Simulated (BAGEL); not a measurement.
**AlNH2BrCl (SMILES [NH2][Al]([Cl])[Br]) at HF/def2-SVP (density fitting with qzvpp-jkfit)**

Aim: the energy change on altering one bond length of AlNH2BrCl at HF/def2-SVP (density fitting with qzvpp-jkfit), from 2 runs. 

Program for the calculation: BAGEL 1.2.2.

4 further runs of the same task are left out: 2 for a known fault of the program, 2 set aside as unsound or not needed. Runs told in other sessions of the task aren't counted.

## Step 1: The molecule

AlNH2BrCl: 6 atoms, total charge 0, spin state singlet. SMILES: `[NH2][Al]([Cl])[Br]`. The shape is that of a PBE0-D4/def2-TZVP optimisation.

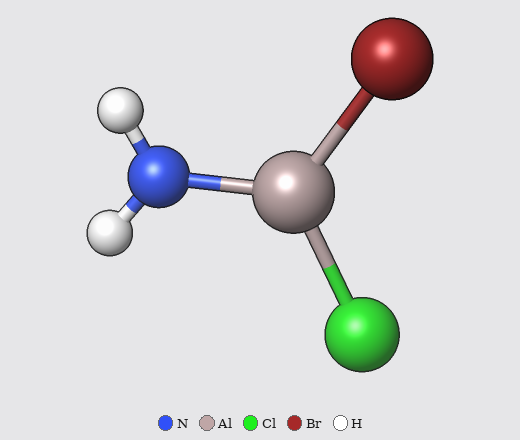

The structure, seen from a chosen angle (nitrogen blue, aluminium light grey, chlorine green, bromine red, hydrogen white).

## Step 2: A single-point energy at HF/def2-SVP (density fitting with qzvpp-jkfit)

The input, hf.json:

```json
{ "bagel": [

{
  "title": "molecule",
  "basis": "svp",
  "df_basis": "qzvpp-jkfit",
  "angstrom": true,
  "geometry": [
    { "atom": "N", "xyz": [   -0.060200,    1.030300,   -0.052300 ] },
    { "atom": "Al", "xyz": [    0.078100,   -0.708400,    0.049200 ] },
    { "atom": "Cl", "xyz": [    1.403900,   -1.566700,    1.407100 ] },
    { "atom": "Br", "xyz": [   -1.169000,   -2.010900,   -1.279100 ] },
    { "atom": "H", "xyz": [    0.466800,    1.676700,    0.511400 ] },
    { "atom": "H", "xyz": [   -0.677500,    1.514900,   -0.682400 ] }
  ]
},
{ "title": "hf" },
{ "title": "print", "file": "orbitals.molden", "orbitals": true }

]}
```

Run with:

```sh
$ BAGEL_NUM_THREADS=1 BAGEL hf.json > hf.out
```

The program printed:

```text
* using 1 threads per process

  ===============================================================
  ===============================================================

  *** Geometry ***

  { "atom" : "N", "xyz" : [     -0.113762,      1.946985,     -0.098833 ] },
  { "atom" : "Al", "xyz" : [      0.147588,     -1.338682,      0.092975 ] },
  { "atom" : "Cl", "xyz" : [      2.652987,     -2.960634,      2.659034 ] },
  { "atom" : "Br", "xyz" : [     -2.209090,     -3.800050,     -2.417149 ] },
  { "atom" : "H", "xyz" : [      0.882124,      3.168504,      0.966406 ] },
  { "atom" : "H", "xyz" : [     -1.280289,      2.862746,     -1.289549 ] },

  Number of auxiliary basis functions:      635

  Since a DF basis is specified, we compute 2- and 3-index integrals:
    o Being stored without compression. Storage requirement is 0.043 GB

  Number of basis functions:       92
  Number of electrons      :       74

    * METHOD: MOLECULE                             0.35

  *** RHF ***

  === Nuclear Repulsion ===
   358.9739411467

      * DIIS with orbital gradients will be used.

  === RHF iteration (svp) ===
      0      -3328.91530959          0.01519782           0.14
      1      -3329.02015243          0.00927513           0.14
      2      -3329.06402462          0.00085341           0.14
      3      -3329.06479531          0.00022459           0.14
      4      -3329.06484183          0.00005701           0.14
      5      -3329.06484499          0.00001627           0.14
      6      -3329.06484535          0.00000579           0.14
      7      -3329.06484540          0.00000145           0.14
      8      -3329.06484540          0.00000056           0.14
      9      -3329.06484540          0.00000016           0.14
     10      -3329.06484540          0.00000005           0.14
     11      -3329.06484540          0.00000002           0.14
     12      -3329.06484540          0.00000001           0.14
    * SCF iteration converged.

    * Permanent dipole moment:
           (    0.077859,    -0.988683,     0.057157) a.u.

    * METHOD: HF                                   2.08

    * METHOD: PRINT                                0.01

  ===============================================================
```

Run time: 2.6 s. Hardware: 1 thread of Arm Neoverse V2, shared host; peak memory 0.18 GiB.

## Step 3: The distorted shape at the same level

The input, input.json:

```json
{ "bagel": [

{
  "title": "molecule",
  "basis": "svp",
  "df_basis": "qzvpp-jkfit",
  "angstrom": "true",
  "geometry": [
    { "atom": "N", "xyz": [    0.125007,    0.884907,    0.136747 ] },
    { "atom": "Al", "xyz": [    0.263307,   -0.853793,    0.238247 ] },
    { "atom": "Cl", "xyz": [    1.589107,   -1.712093,    1.596147 ] },
    { "atom": "Br", "xyz": [   -0.983793,   -2.156293,   -1.090053 ] },
    { "atom": "H", "xyz": [    0.652007,    1.531307,    0.700447 ] },
    { "atom": "H", "xyz": [   -0.677500,    1.514900,   -0.682400 ] }
  ]
},
{
  "title": "hf"
},
{
  "title": "print",
  "file": "orbitals.molden",
  "orbitals": "true"
}

]}
```

Run with:

```sh
$ BAGEL_NUM_THREADS=1 BAGEL input.json > input.out
```

The program printed:

```text
* using 1 threads per process

  ===============================================================
  ===============================================================

  *** Geometry ***

  { "atom" : "N", "xyz" : [      0.236229,      1.672232,      0.258414 ] },
  { "atom" : "Al", "xyz" : [      0.497578,     -1.613435,      0.450222 ] },
  { "atom" : "Cl", "xyz" : [      3.002977,     -3.235387,      3.016281 ] },
  { "atom" : "Br", "xyz" : [     -1.859099,     -4.074803,     -2.059902 ] },
  { "atom" : "H", "xyz" : [      1.232115,      2.893751,      1.323653 ] },
  { "atom" : "H", "xyz" : [     -1.280289,      2.862746,     -1.289549 ] },

  Number of auxiliary basis functions:      635

  Since a DF basis is specified, we compute 2- and 3-index integrals:
    o Being stored without compression. Storage requirement is 0.043 GB

  Number of basis functions:       92
  Number of electrons      :       74

    * METHOD: MOLECULE                             0.35

  *** RHF ***

  === Nuclear Repulsion ===
   357.5555771683

      * DIIS with orbital gradients will be used.

  === RHF iteration (svp) ===
      0      -3328.86053308          0.01506774           0.15
      1      -3328.95861000          0.01005309           0.14
      2      -3329.01369254          0.00094394           0.14
      3      -3329.01466098          0.00029707           0.14
      4      -3329.01474074          0.00006803           0.14
      5      -3329.01474516          0.00001738           0.14
      6      -3329.01474557          0.00000591           0.14
      7      -3329.01474562          0.00000131           0.14
      8      -3329.01474562          0.00000031           0.14
      9      -3329.01474562          0.00000011           0.14
     10      -3329.01474562          0.00000004           0.14
     11      -3329.01474562          0.00000001           0.14
     12      -3329.01474562          0.00000000           0.14
    * SCF iteration converged.

    * Permanent dipole moment:
           (    0.115818,    -1.030562,     0.095609) a.u.

    * METHOD: HF                                   2.15

    * METHOD: PRINT                                0.01

  ===============================================================
```

Run time: 2.6 s. Hardware: 1 thread of Arm Neoverse V2, shared host; peak memory 0.18 GiB.

## Step 4: Summary of results

At HF/def2-SVP (density fitting with qzvpp-jkfit):

| quantity | value |
| --- | --- |
| first shape: total energy | -3329.06485 Eh |
| first shape: dipole moment | 2.52 D |
| first shape: HOMO energy | -11.33 eV |
| first shape: LUMO energy | 2.52 eV |
| first shape: HOMO–LUMO gap | 13.85 eV |
| distorted shape: total energy | -3329.01475 Eh |
| distorted shape: dipole moment | 2.65 D |
| distorted shape: HOMO energy | -11.26 eV |
| distorted shape: LUMO energy | 2.37 eV |
| distorted shape: HOMO–LUMO gap | 13.63 eV |
| energy change with the N1–H6 bond stretched from 1.006 to 1.308 Å | 1.363 eV |

With the N1–H6 bond stretched from 1.006 to 1.308 Å the energy rises by 1.36 eV (31 kcal/mol). The first shape isn't relaxed at this level, so the change isn't measured from a minimum.
